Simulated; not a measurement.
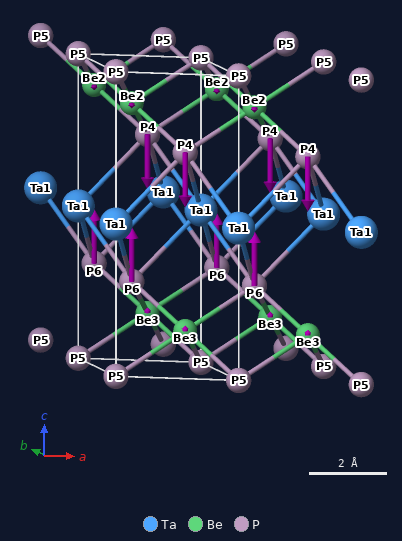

This is a relaxation of solid TaBe2P3 (a generated structure, set up in P-3m1) (coarse preliminary run). The starting structure is drawn; purple arrows show the displacements (the part carried along by the change of the cell is left out), magnified 5 times.

Style: ball-and-stick. Shown: the cell of the calculation, repeated 2 × 2 × 1 with one cell outlined, slightly off an axis.

Computed with an electronic-structure code, DFT PBE, scalar-relativistic, plane waves, PAW. (plane-wave cutoff 420 eV; k-point mesh 6 × 6 × 2; occupations gaussian; smearing width 0.1 eV; no spin polarisation; cell and atoms relaxed; force threshold 0.04 eV/Å; at most 70 steps)

### Which element moves most?

Phosphorus: up to 0.29 Å, against 0.03 Å for beryllium.

### What happened in the run?

The largest moves relative to the cell, 0.29 Å, are those of P4 and P6. P6 goes along +c. By element the largest moves are P 0.29 Å, Be 0.03 Å. Ta stays in place. Cell: a = b 3.279 → 3.294 Å (+0.5 %), c 8.036 → 8.843 Å (+10.0 %). Volume +11.0 %. Among the contacts that change: P4–P5 2.916 → 3.328 Å, Be2–P4 2.194 → 2.411 Å, Be2–P5 2.194 → 2.275 Å, Ta1–P4 2.612 → 2.544 Å. Among the angles between lasting bonds that change: Be3–P6–Be3 96.7° → 86.2°, P6–Be3–P6 96.7° → 86.2°, Ta1–P6–Be3 166.8° → 176.3°. The space group stays P-3m1 (No. 164). Over 6 accepted moves (7 points after the start) the energy falls by 171 meV per atom. The largest force component goes from 2.3 to 0.0055 eV/Å. The pressure goes from 10.93 to 0.17 GPa. The SCF was repeated once at an unchanged geometry on a basis and grid sized afresh for the cell, which shifted the energy by 1.0 meV per atom at most. The run took 15 s on 1 thread of Arm Neoverse V1, with other jobs on the host, peak memory 0.35 GiB.

Limits of the set-up: the k-point mesh may be coarse for a cell with partly filled bands.
